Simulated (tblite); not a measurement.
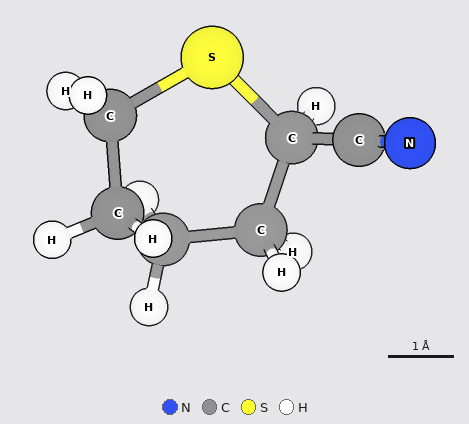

Figure 1. The input geometry (ball-and-stick view, seen at a tilt).

**Saddle-point search, with input and output: C$_{6}$H$_{9}$NS**

C$_{6}$H$_{9}$NS, computed with GFN2-xTB saddle search (eigenvector following) and harmonic vibrations, gas phase (tblite 0.8.0).

### Input file
```
{"job": {"xc": "GFN2-xTB", "basis": "xTB", "kind": "saddle"}, "charge": 0, "multiplicity": 1}
N      3.203663     0.979625     1.236992
C      2.444069     0.672051     0.439356
C      1.433976     0.294453    -0.515575
C      0.803286    -1.043459    -0.098922
C     -0.708984    -1.116222    -0.273792
C     -1.388922    -0.053022     0.584512
C     -1.333909     1.301479    -0.090226
S      0.338497     1.798339    -0.657308
H      1.883069     0.223329    -1.510349
H      1.281184    -1.835228    -0.680265
H      1.032464    -1.225016     0.955446
H     -1.039698    -2.110305     0.030776
H     -0.981542    -0.976360    -1.322462
H     -0.904195    -0.008007     1.562761
H     -2.440000    -0.304896     0.741683
H     -1.961240     1.307579    -0.983185
H     -1.661718     2.095660     0.580560
```

The first line tells a small driver script what to run in tblite; the rest is the geometry in Å.

Run on 1 CPU thread, shared host.

Launch command:
```bash
OMP_NUM_THREADS=1 python <driver script> task.json out
```

### Log
```
step      E/eV     max force
  0    -641.12146   0.0182
  1    -641.12111   0.0255
  2    -641.12115   0.0024
lowest wavenumbers (cm-1): -92.5 73.5 142.1 207.1 297.2 336.1
```

### Trajectory as extended XYZ (Å, eV, eV/Å), 3 frames, from step=0 to step=2
```
17
Properties=species:S:1:pos:R:3:forces:R:3 step=0 energy=-641.12146
N     3.2037    0.9796    1.2370    0.0140  -0.0110  -0.0040
C     2.4441    0.6721    0.4394   -0.0060  -0.0030  -0.0100
C     1.4340    0.2945   -0.5156   -0.0040   0.0040  -0.0010
C     0.8033   -1.0435   -0.0989    0.0000   0.0020   0.0030
C    -0.7090   -1.1162   -0.2738    0.0000  -0.0010   0.0010
C    -1.3889   -0.0530    0.5845   -0.0030  -0.0010  -0.0010
C    -1.3339    1.3015   -0.0902   -0.0040  -0.0010  -0.0040
S     0.3385    1.7983   -0.6573   -0.0010   0.0070   0.0110
H     1.8831    0.2233   -1.5103    0.0040   0.0000   0.0020
H     1.2812   -1.8352   -0.6803    0.0050   0.0030   0.0050
H     1.0325   -1.2250    0.9554   -0.0020   0.0020   0.0040
H    -1.0397   -2.1103    0.0308    0.0020  -0.0020   0.0030
H    -0.9815   -0.9764   -1.3225    0.0050   0.0070   0.0010
H    -0.9042   -0.0080    1.5628   -0.0010   0.0000  -0.0020
H    -2.4400   -0.3049    0.7417   -0.0040  -0.0010  -0.0020
H    -1.9612    1.3076   -0.9832   -0.0070  -0.0040  -0.0030
H    -1.6617    2.0957    0.5806    0.0010  -0.0010  -0.0030
17
Properties=species:S:1:pos:R:3:forces:R:3 step=1 energy=-641.12111
N     3.1957    0.9933    1.2370   -0.0010  -0.0010  -0.0010
C     2.4360    0.6811    0.4411   -0.0020   0.0010  -0.0030
C     1.4352    0.2905   -0.5178    0.0010   0.0080  -0.0020
C     0.8039   -1.0448   -0.0942    0.0000   0.0000   0.0010
C    -0.7070   -1.1156   -0.2801    0.0000  -0.0010   0.0000
C    -1.3899   -0.0566    0.5812   -0.0010   0.0010  -0.0010
C    -1.3326    1.3037   -0.0827    0.0000   0.0150  -0.0070
S     0.3280    1.7803   -0.7062   -0.0150  -0.0180   0.0100
H     1.8984    0.2091   -1.5057   -0.0030   0.0020   0.0050
H     1.2865   -1.8413   -0.6649   -0.0010   0.0020   0.0010
H     1.0249   -1.2173    0.9636    0.0000   0.0000  -0.0020
H    -1.0415   -2.1110    0.0161    0.0000   0.0010   0.0000
H    -0.9711   -0.9672   -1.3297    0.0010   0.0000   0.0020
H    -0.9091   -0.0192    1.5617   -0.0010   0.0000  -0.0010
H    -2.4419   -0.3087    0.7328    0.0010   0.0000   0.0000
H    -1.9861    1.3274   -0.9573    0.0150   0.0020   0.0150
H    -1.6296    2.0962    0.6051    0.0070  -0.0120  -0.0140
17
Properties=species:S:1:pos:R:3:forces:R:3 step=2 energy=-641.12115
N     3.1956    0.9954    1.2356    0.0000   0.0000   0.0000
C     2.4358    0.6821    0.4403    0.0000   0.0000   0.0000
C     1.4352    0.2903   -0.5180    0.0000   0.0000   0.0010
C     0.8039   -1.0447   -0.0935    0.0000   0.0000   0.0000
C    -0.7069   -1.1158   -0.2805    0.0000   0.0000   0.0000
C    -1.3907   -0.0572    0.5805    0.0000   0.0000   0.0000
C    -1.3318    1.3039   -0.0817    0.0000   0.0010   0.0000
S     0.3273    1.7783   -0.7082   -0.0020  -0.0010  -0.0010
H     1.8983    0.2082   -1.5057    0.0000   0.0000   0.0000
H     1.2870   -1.8418   -0.6630    0.0000   0.0000   0.0000
H     1.0241   -1.2161    0.9646    0.0000   0.0000   0.0000
H    -1.0414   -2.1112    0.0152    0.0000   0.0000   0.0000
H    -0.9702   -0.9672   -1.3302    0.0000   0.0000   0.0000
H    -0.9112   -0.0210    1.5617    0.0000   0.0000   0.0000
H    -2.4429   -0.3091    0.7304    0.0000   0.0000   0.0000
H    -1.9862    1.3301   -0.9548    0.0010   0.0000   0.0010
H    -1.6260    2.0958    0.6071    0.0010  -0.0010  -0.0010
```

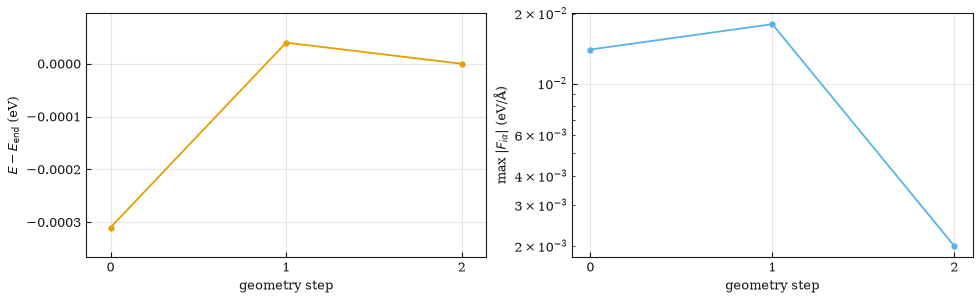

Figure 2. Progress of the saddle-point search, step by step (steps are counted from 0).

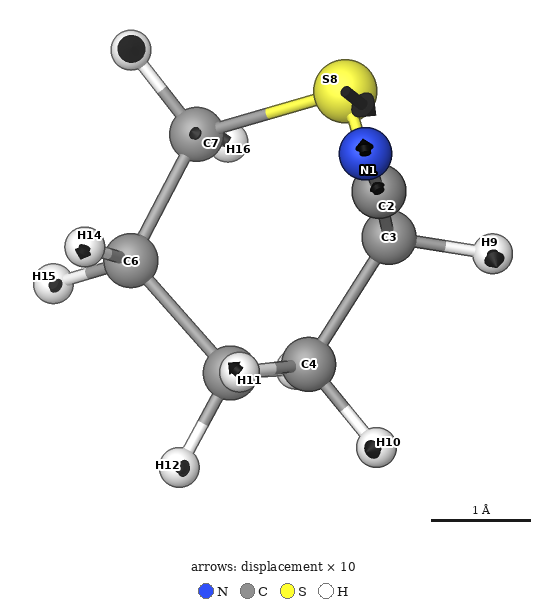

Figure 3. The starting structure with the displacements as black arrows, magnified 10 times (ball-and-stick view, seen at a tilt). The two geometries are laid on each other by the best rigid fit. S8 moves most after the best rigid fit: 0.056 Å. By element the largest moves are S 0.056 Å, H 0.044 Å, N 0.018 Å, C 0.013 Å. The energy rises by next to nothing (0.0 eV) in 2 geometry steps. Largest force component: 0.014 eV/Å at the start, 0.002 eV/Å at the end. (Atoms are counted from 1 in the order of the input.)

### Summary

| quantity | value |
| --- | --- |
| outcome | converged |
| total energy | −641.1212 eV |
| point group | C1 |
| wall time | 2.5 s |
| peak memory | 0.2 GiB |

Hardware: one thread of Arm Neoverse V1. The machine was shared with other jobs.
